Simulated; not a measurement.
# CH$_{8}$GaP: geometry relaxation (part 1 of 2)

The run: geometry relaxation of CH$_{8}$GaP. Method and program: RKS B3LYP/def2-mTZVP.

The input holds or restrains some coordinates. It belongs to a series of runs on one base structure; here: pulled along the bonds that form and break, towards end B. Figures and captions count atoms from 1; the log counts them from 0 in places.

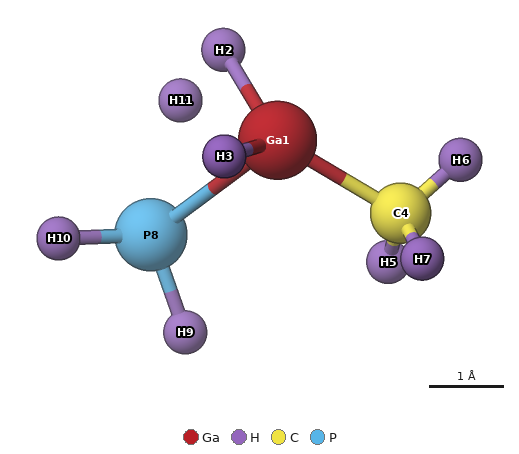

Figure 1. The input geometry (ball-and-stick view, seen at a tilt; atoms are numbered from 1 in the order of the input). Sticks mark near contacts. Bond lengths as drawn: C–Ga 1.98 Å, C–H 1.11 Å, Ga–H 1.57 to 1.92 Å, Ga–P 2.59 Å and H–P 1.42 Å.

**Input file**
```yaml
crystal:
  periodic: [false, false, false]
  atoms:
    - { symbol: Ga, position_ang: [0.0, 0.0, 0.0] }
    - { symbol: H, position_ang: [0.0, 0.0, 1.92] }
    - { symbol: H, position_ang: [1.3596, 0.0, -0.785] }
    - { symbol: C, position_ang: [-1.7147, 0.0, -0.99] }
    - { symbol: H, position_ang: [-2.2748, -0.9305, -0.7608] }
    - { symbol: H, position_ang: [-2.3188, 0.8797, -0.6846] }
    - { symbol: H, position_ang: [-1.513, 0.0508, -2.0803] }
    - { symbol: P, position_ang: [0.1083, -2.4555, 0.8167] }
    - { symbol: H, position_ang: [-0.6601, -3.2775, -0.0496] }
    - { symbol: H, position_ang: [1.4579, -2.897, 0.8134] }
    - { symbol: H, position_ang: [0.0432, -0.9792, 1.9729] }
basis:
  gaussian: { orbitals: def2-mTZVP }
hamiltonian:
  xc: b3lyp
relax:
  f_tol: 0.15
  max_steps: 25
  restrain:
    - { distance: [0, 7], at: 2.29, k: 30.0 }
    - { distance: [10, 1], at: 0.66, k: 30.0 }
    - { distance: [0, 1], at: 2.77, k: 30.0 }
    - { distance: [10, 7], at: 2.62, k: 30.0 }
output:
  orbitals: {}
```

Run on 2 threads of Intel Xeon (Sapphire Rapids), 32 GiB of memory available, shared host.

Launch command:
```bash
dft run input.yaml --threads 2 --pin off --max-ram 3072MiB --backend cpu --events-out ev --progress --plain --runs-dir out
```

**Log**
```
The last accepted step is kept in [file] (removed where the run ends without a failure and the disk answers)
Engine: dft, x86_64-unknown-linux-gnu
Functional definition: B3LYP
  parameter a0 = 0.2
  parameter ax = 0.72
  parameter ac = 0.81
  exchange = (1 - a0 - ax)*slater_x + ax*b88_x + a0*exact_x
  correlation = (1 - ac)*vwn_rpa_c + ac*lyp_c
1037 factors; integrals over basis functions are off by at most 8.0e-4 eV
mean field evaluation 1: about -62825.5966 eV, gradient 6.2e1 eV
mean field evaluation 2: about -62814.6904 eV, gradient 8.5e1 eV
mean field evaluation 4: about -62833.6649 eV, gradient 2.8e0 eV
mean field evaluation 8: about -62833.7156 eV, gradient 5.4e-2 eV
mean field evaluation 16: about -62833.7156 eV, gradient 7.2e-5 eV
mean field -62833.71563973 eV, -2309.0964595380 hartree, gradient 7.2e-5 eV, S^2 0.000000; 0 other end points of the search recorded, 0 dependent functions left out
the calculation of the forces begins
reference -62833.71593562 eV, -2309.0964704118 hartree; 30, 30 occupied and 71, 71 virtual orbitals, 1037 factors
relax step   1: F+E_penalty+E_count = -62833.71563973 eV  Δ(F+E_penalty+E_count) = +0.000e0 eV  max|allowed force component| = 2.282e0 eV/Å  E_restraint = 22.03524975 eV  max|allowed force component, restraints' pulls added| = 2.824e1 eV/Å  Δτ_max = 0.0000 Å  (26 SCF iters, accepted)
  distance Ga 0 - P 7 = 2.5900 Å
  distance H 10 - H 1 = 0.9816 Å
  distance Ga 0 - H 1 = 1.9200 Å
  distance H 10 - P 7 = 1.8763 Å
these checks for a lower state are left out or cut short: starts, cluster_reference, orbital_swaps, neighbouring_geometries, increment
1037 factors; integrals over basis functions are off by at most 1.3e-3 eV
mean field -62834.23575543 eV, -2309.1155734373 hartree, gradient 9.2e-6 eV, S^2 0.000000; 0 other end points of the search recorded, 0 dependent functions left out
[... from here on the field's lines of each further geometry are left out, up to the last ...]
relax step   2: F+E_penalty+E_count = -62834.23575543 eV  Δ(F+E_penalty+E_count) = -5.201e-1 eV  max|allowed force component| = 2.830e0 eV/Å  E_restraint = 8.22366733 eV  max|allowed force component, restraints' pulls added| = 1.547e1 eV/Å  Δτ_max = 0.1948 Å  (35 SCF iters, accepted)
relax step   3: F+E_penalty+E_count = -62834.65393387 eV  Δ(F+E_penalty+E_count) = -4.182e-1 eV  max|allowed force component| = 3.191e0 eV/Å  E_restraint = 1.76192901 eV  max|allowed force component, restraints' pulls added| = 7.282e0 eV/Å  Δτ_max = 0.1947 Å  (29 SCF iters, accepted)
relax step   4: F+E_penalty+E_count = -62835.25821261 eV  Δ(F+E_penalty+E_count) = -6.043e-1 eV  max|allowed force component| = 3.060e0 eV/Å  E_restraint = 0.03608806 eV  max|allowed force component, restraints' pulls added| = 2.511e0 eV/Å  Δτ_max = 0.1945 Å  (28 SCF iters, accepted)
relax step   5: F+E_penalty+E_count = -62835.82404024 eV  Δ(F+E_penalty+E_count) = -5.658e-1 eV  max|allowed force component| = 1.929e0 eV/Å  E_restraint = 0.06181827 eV  max|allowed force component, restraints' pulls added| = 1.230e0 eV/Å  Δτ_max = 0.1947 Å  (27 SCF iters, accepted)
relax step   6: F+E_penalty+E_count = -62835.90541284 eV  Δ(F+E_penalty+E_count) = -8.137e-2 eV  max|allowed force component| = 1.530e0 eV/Å  E_restraint = 0.04212050 eV  max|allowed force component, restraints' pulls added| = 2.406e-1 eV/Å  Δτ_max = 0.2000 Å  (28 SCF iters, accepted)
relax step   7: F+E_penalty+E_count = -62835.90372320 eV  Δ(F+E_penalty+E_count) = +1.690e-3 eV  max|allowed force component| = 1.473e0 eV/Å  E_restraint = 0.04114433 eV  max|allowed force component, restraints' pulls added| = 3.687e-1 eV/Å  Δτ_max = 0.0980 Å  (26 SCF iters, rejected (line search))
relax step   8: F+E_penalty+E_count = -62835.92910445 eV  Δ(F+E_penalty+E_count) = -2.369e-2 eV  max|allowed force component| = 1.301e0 eV/Å  E_restraint = 0.04868137 eV  max|allowed force component, restraints' pulls added| = 4.146e-1 eV/Å  Δτ_max = 0.0472 Å  (25 SCF iters, accepted)
the calculation of the forces begins
reference -62835.92824610 eV, -2309.1777713223 hartree; 30, 30 occupied and 71, 71 virtual orbitals, 1037 factors
relax step   9: F+E_penalty+E_count = -62835.92794064 eV  Δ(F+E_penalty+E_count) = +1.164e-3 eV  max|allowed force component| = 1.509e0 eV/Å  E_restraint = 0.04112572 eV  max|allowed force component, restraints' pulls added| = 4.740e-2 eV/Å  Δτ_max = 0.0731 Å  (25 SCF iters, accepted)
```

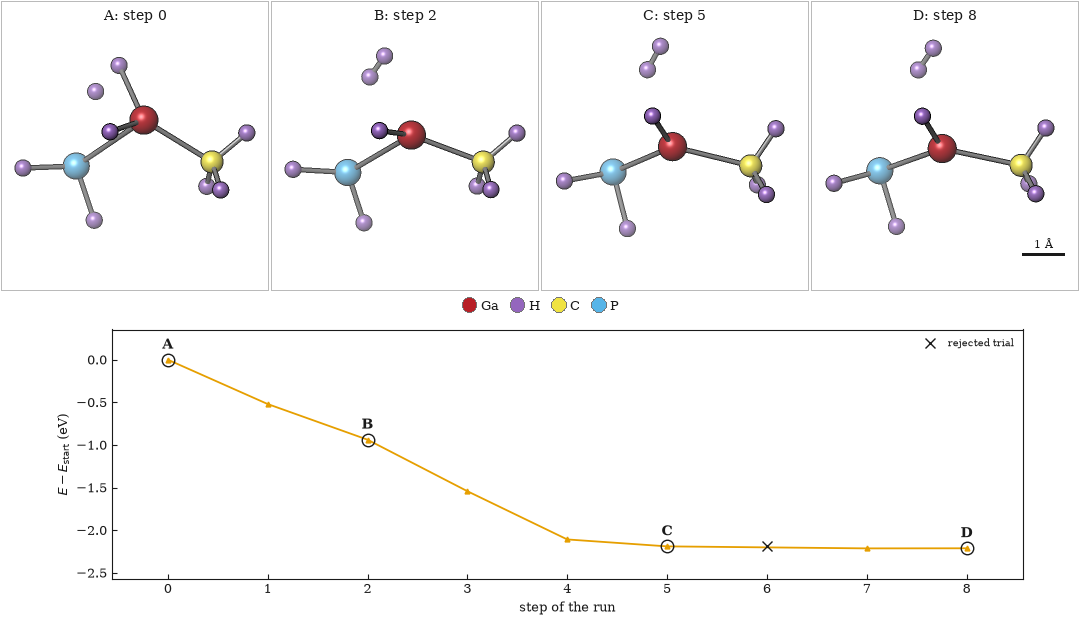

Figure 2. Frames of the restrained relaxation (ball-and-stick view, seen at a tilt) above the curves, on which the letters mark them (the first geometry is step 0 here and step 1 in the log).

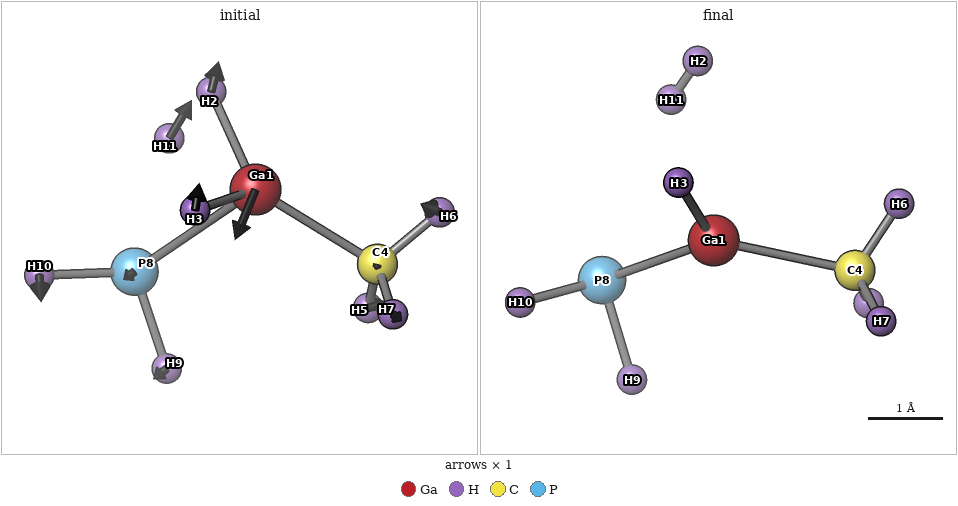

Figure 3. Before (left) and after (right) the restrained relaxation, at one scale (ball-and-stick view, seen at a tilt). The black arrows give the displacements, at true length. After 8 geometry steps the energy has fallen by 2.212 eV. The largest force component goes from 2.3 to 1.5 eV/Å. The line search rejected the trial step at point 6 (counted from 0) and went back. Ga1 moves most after the best rigid fit: 0.75 Å. Largest moves by element: Ga 0.75 Å, H 0.61 Å, P 0.20 Å, C 0.09 Å. Distances before and after: Ga1–H2 1.920 → 2.773 Å, Ga1–P8 2.590 → 2.304 Å, H2–H11 0.982 → 0.709 Å, C4–H5 1.110 → 1.090 Å. New bonds form: H2–H11 (0.98 → 0.71 Å). Among the angles that change: H3–Ga1–P8 97.0° → 119.7°, C4–Ga1–P8 101.2° → 118.9°, H9–P8–H10 109.4° → 95.1°. (Atoms are counted from 1 in the order of the input.)

```
  distance Ga 0 - P 7 = 2.3043 Å
  distance H 10 - H 1 = 0.7092 Å
  distance Ga 0 - H 1 = 2.7728 Å
  distance H 10 - P 7 = 2.6307 Å
1037 factors; integrals over basis functions are off by at most 1.9e-3 eV
mean field -62835.92794064 eV, -2309.1777600967 hartree, gradient 8.5e-5 eV, S^2 0.000000; 1 other end points of the search recorded, 0 dependent functions left out
the calculation of the forces begins
reference -62835.92824610 eV, -2309.1777713223 hartree; 30, 30 occupied and 71, 71 virtual orbitals, 1037 factors
Total energy: -62835.92824610 eV, -2309.1777713223 hartree
Atom 0 at     0.045276    -0.665821    -0.342510 Å, force     0.027642     0.367507    -0.288748 eV/Å
Atom 1 at    -0.065503     0.267188     2.266232 Å, force    -0.016411     1.509159     0.190824 eV/Å
Atom 2 at     1.332035     0.246797    -0.474354 Å, force    -0.034730    -0.037542     0.007925 eV/Å
Atom 3 at    -1.718014    -0.061211    -1.028711 Å, force    -0.029573     0.041244    -0.007738 eV/Å
Atom 4 at    -2.525302    -0.745677    -0.768186 Å, force     0.004848     0.002241    -0.005755 eV/Å
Atom 5 at    -1.962873     0.928497    -0.636391 Å, force    -0.003508     0.000355    -0.005172 eV/Å
Atom 6 at    -1.683749     0.027705    -2.117913 Å, force     0.003694    -0.005547     0.007479 eV/Å
Atom 7 at     0.169366    -2.656350     0.811681 Å, force     0.084083    -0.681512     0.046883 eV/Å
Atom 8 at    -0.512796    -3.452704    -0.152381 Å, force     0.000677    -0.000474     0.017488 eV/Å
Atom 9 at     1.472956    -3.057983     0.406311 Å, force    -0.010488     0.013417    -0.006586 eV/Å
Atom 10 at    -0.063797    -0.439641     2.208922 Å, force    -0.026235    -1.208848     0.043400 eV/Å
Dipole moment:    -0.074099     0.087254    -0.189013 e Å
```

**Trajectory as extended XYZ (Å, eV, eV/Å), 9 frames, from step=1 to step=9**
```
11
Properties=species:S:1:pos:R:3:forces:R:3 step=1 energy=-62833.71564
Ga    0.0000    0.0000    0.0000    0.5278  -2.2825  -0.6037
H     0.0000    0.0000    1.9200    0.1733  -0.4909   0.0752
H     1.3596    0.0000   -0.7850    0.3429   0.8605   0.4083
C    -1.7147    0.0000   -0.9900   -1.0203   0.6219   0.4074
H    -2.2748   -0.9305   -0.7608    0.2819   0.6588  -0.1398
H    -2.3188    0.8797   -0.6846    0.0236  -0.5777  -0.4475
H    -1.5130    0.0508   -2.0803    0.0617   0.0081   0.6704
P     0.1083   -2.4555    0.8167    0.0074   0.6623   0.3966
H    -0.6601   -3.2775   -0.0496    0.3532  -0.2563   0.1206
H     1.4579   -2.8970    0.8134   -0.2640  -0.2683  -0.4214
H     0.0432   -0.9792    1.9729   -0.4874   1.0641  -0.4660
```

Cost: the B3LYP/def2-mTZVP relaxation behind this (11 atoms in its input) took 29 s on 2 threads of Intel Xeon Platinum 8488C (Sapphire Rapids). The machine was shared, and the program was a development build.
